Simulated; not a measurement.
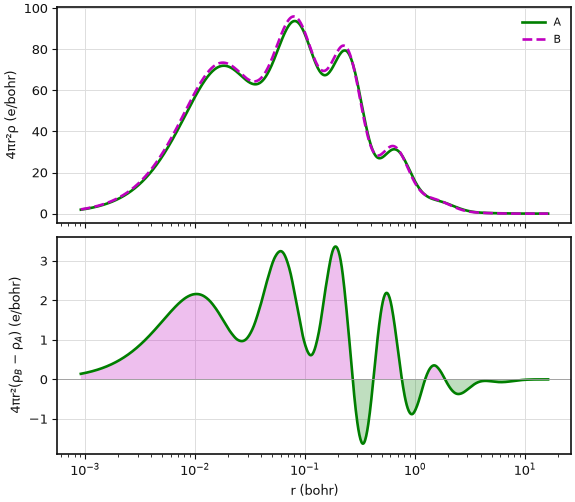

Two nuclei with the same 55 electrons, [Xe] 6s1 (high spin), were computed: Ba⁺; Cs. All numbers are computed, not measured: scalar-relativistic Kohn-Sham, LB94 model potential, spin-polarised, spherical densities, finite nucleus (the in-house radial solver).

The plot shows both radial densities and the radial density of run B less that of run A; on the logarithmic r axis, areas aren't charges.

**Which run is A and which is B? Where does the charge move?**

A is Cs; B is Ba⁺. B holds 1.1 electrons more than A where the difference is positive (most at r = 0.19 bohr) and 1.1 electrons fewer where it is negative (most at r = 0.34 bohr), with no net change. The larger nuclear charge draws every shell in.

Run times: of two timed runs behind this, the shorter took 7.6 s of wall time and the longer 14 s, on one thread (processor not recorded).
